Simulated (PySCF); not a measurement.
Consider C8H11 (doublet).

```xyz
19

C    -0.2190    2.4297   -1.5584
C    -0.5366    1.5425   -0.6669
C    -0.8255    0.6699    0.2491
C    -1.9311   -0.3372    0.1285
C    -0.0093    0.5966    1.5392
C     0.8924   -0.5422    1.5288
C     1.5096   -1.4337    0.8235
C     1.4740   -1.6197   -0.6828
H     0.5010    2.2231   -2.3356
H    -0.6693    3.4103   -1.5738
H    -2.3905   -0.2950   -0.8560
H    -1.5384   -1.3391    0.2969
H    -2.6965   -0.1432    0.8810
H    -0.7071    0.5104    2.3797
H     0.5699    1.5156    1.6671
H     2.1475   -2.1588    1.3228
H     0.8584   -0.8577   -1.1509
H     1.0743   -2.6051   -0.9205
H     2.4864   -1.5570   -1.0790
```

Geometry: GFN2-xTB.

Computed with UKS B3LYP, pcH-1 on C H, non-relativistic, mean-field spin-orbit, GIAO (PySCF).

**What can the converged electron density, electron localisation function and spin density tell about the bonding?**

C–C (1.30 Å): ρ is about 2.4 e/Å³ halfway; the ELF peaks at about 0.90 between the atoms; a multiple bond.
C–H (1.09 Å): the density is about 2 e/Å³ at the midpoint; the ELF climbs to about 1 towards the hydrogen, as it does in any bond to H: an ordinary covalent bond to hydrogen.
C–C (1.50 Å): ρ at the midpoint is about 1.7 e/Å³; the ELF peaks at about 0.95 between the atoms; localised, covalent bonding.
The unpaired spin (1 electron) lies mostly on C6 (about 0.7), in electrons by Hirshfeld's partition.

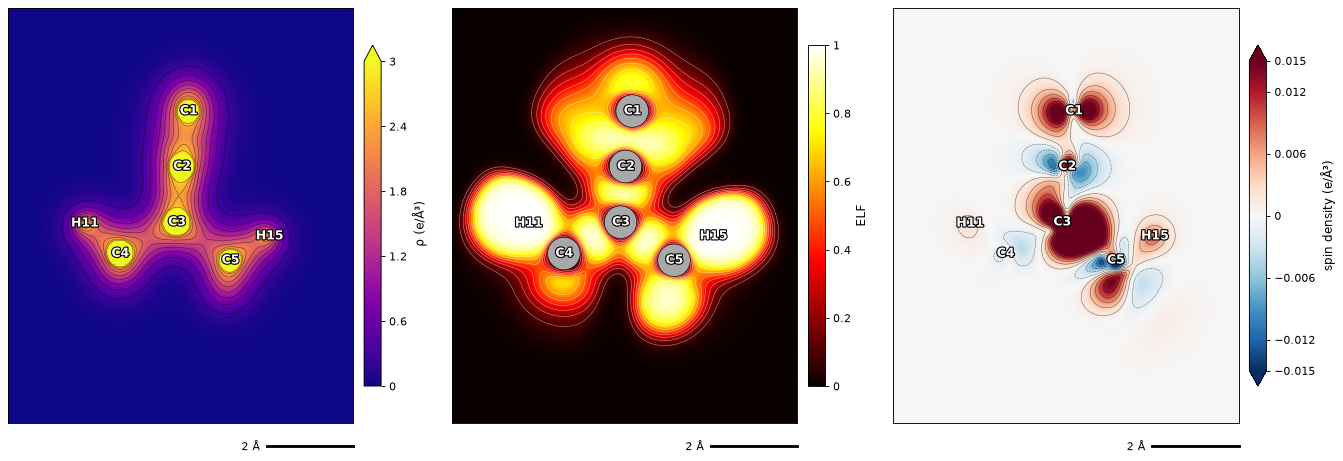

Computed electron density, electron localisation function and spin density on the plane of atoms C3, C4 and H11, in this order. Grey discs cover the atomic cores in the ELF map. 

Timing: the PySCF run behind this (19 atoms in its input) took 80 s of wall time on one thread of Arm Neoverse V2, with a peak memory of 1.1 GiB. The host was shared with other jobs.
